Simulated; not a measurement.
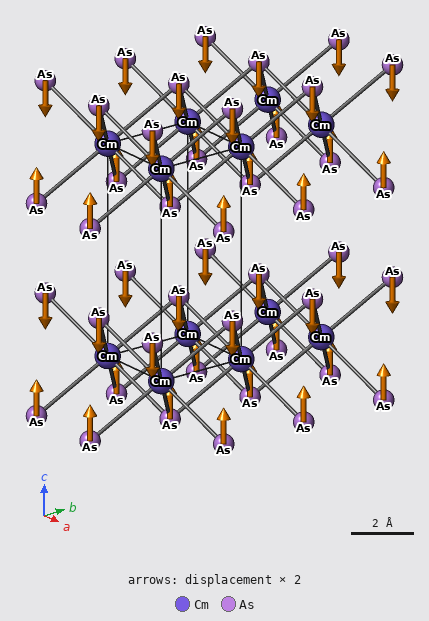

This is a relaxation of solid CmAs2 (built on the CdI2 type) (coarse preliminary run). The starting structure is drawn; orange arrows show the displacements (the part carried along by the change of the cell is left out), magnified 2 times.

A ball-and-stick model of the cell of the calculation, repeated 1 × 2 × 1 with one cell outlined, seen slightly off an axis.

These are results of an electronic-structure code, DFT PBEsol, scalar-relativistic, plane waves, PAW, not measurements. (plane-wave cutoff 420 eV; k-point mesh 6 × 6 × 4; occupations gaussian; smearing width 0.05 eV; collinear spin; cell relaxed at fixed volume; force threshold 0.04 eV/Å; at most 40 steps)

Atoms of which element are displaced furthest, and by how much?

Answer. Arsenic: up to 0.61 Å, against 0.00 Å for curium.

What happened in the run?

Answer. Over 4 accepted moves (5 points after the start) the energy falls by 329 meV per atom. Largest force component: 1.3 eV/Å at the start, 0.036 eV/Å at the end. Pressure: −8.03 GPa at the start and −0.41 GPa at the end. At 1 point the geometry stayed and the basis and grid were re-selected for the new cell (energy shift of less than 0.05 meV per atom at most each time). The largest moves relative to the cell, 0.61 Å, are those of As atoms. Cm stays in place. The drawn cell changes at constant volume: a = b 4.377 → 4.355 Å (−0.5 %), c 7.061 → 7.133 Å (+1.0 %). Near-neighbour distances that change, for instance: As–Cm 3.091 → 2.779 Å. Among the angles between lasting bonds that change: As–Cm–As 89.8° → 76.8°, Cm–As–Cm 90.2° → 103.2°, As–Cm–As 90.2° → 103.2°. The space group stays P-3m1 (No. 164). The run may lie on a higher electronic state than the lowest, so the end point isn't shown to be the ground-state structure.

Time and hardware: a run of the PBEsol fixed-volume relaxation behind this (3 atoms in its input) took 62 s of wall time on 4 threads of Arm Neoverse N1. Command: `dft run input.yaml --threads 4 --pin off --max-ram 4096MiB --backend cpu --events-out ev --progress --plain --runs-dir out`. The host was shared with other jobs. The program was a development build.
